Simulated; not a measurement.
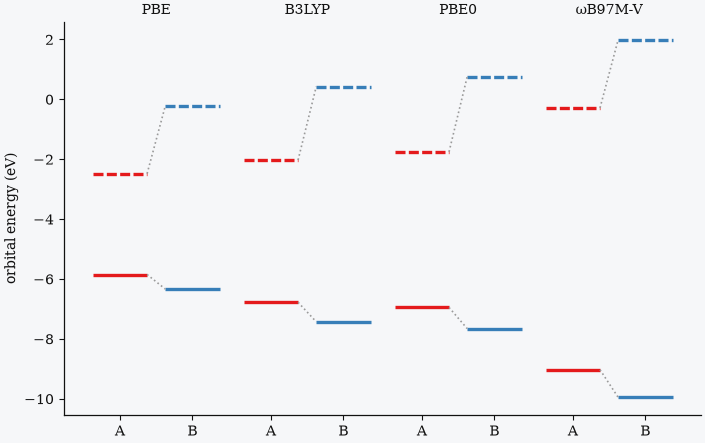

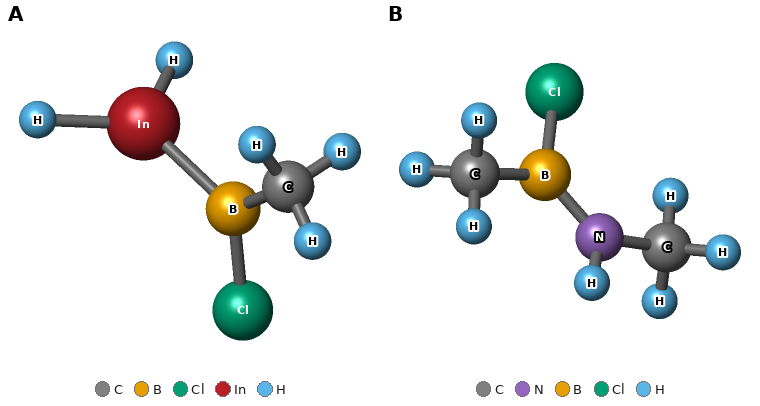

One change: A, CH₅BClIn (SMILES C[B](Cl)[InH2]), becomes B, C₂H₇BClN (SMILES CNB(C)Cl). InH₂ on B is replaced by CH₄N (bound through N). HOMO (solid) and LUMO (dashed) computed in def2-TZVPP at PBE0-D4/def2-TZVP geometries, both minima by their frequencies, gas phase. Empty levels above zero depend strongly on the basis.

### What does the change do to HOMO and LUMO?

PBE: the HOMO falls by 0.48 eV, the LUMO rises by 2.25 eV, and the separation goes from 3.37 to 6.11 eV. B3LYP: the HOMO falls by 0.65 eV, the LUMO rises by 2.45 eV, and the separation goes from 4.75 to 7.85 eV. PBE0: the HOMO falls by 0.71 eV, the LUMO rises by 2.50 eV, and the separation goes from 5.20 to 8.41 eV. ωB97M-V: the HOMO falls by 0.92 eV, the LUMO rises by 2.27 eV, and the separation goes from 8.75 to 11.94 eV.

### Do the functionals agree on the effect?

They agree on the direction for both levels; the HOMO shift lies between −0.92 and −0.48 eV and the LUMO shift between 2.25 and 2.50 eV, while the separations themselves differ by up to 5.8 eV between functionals.

Known limits of this run: core potentials past krypton; spin-orbit coupling is left out, and with In it can shift these values; one conformer of each flexible molecule.
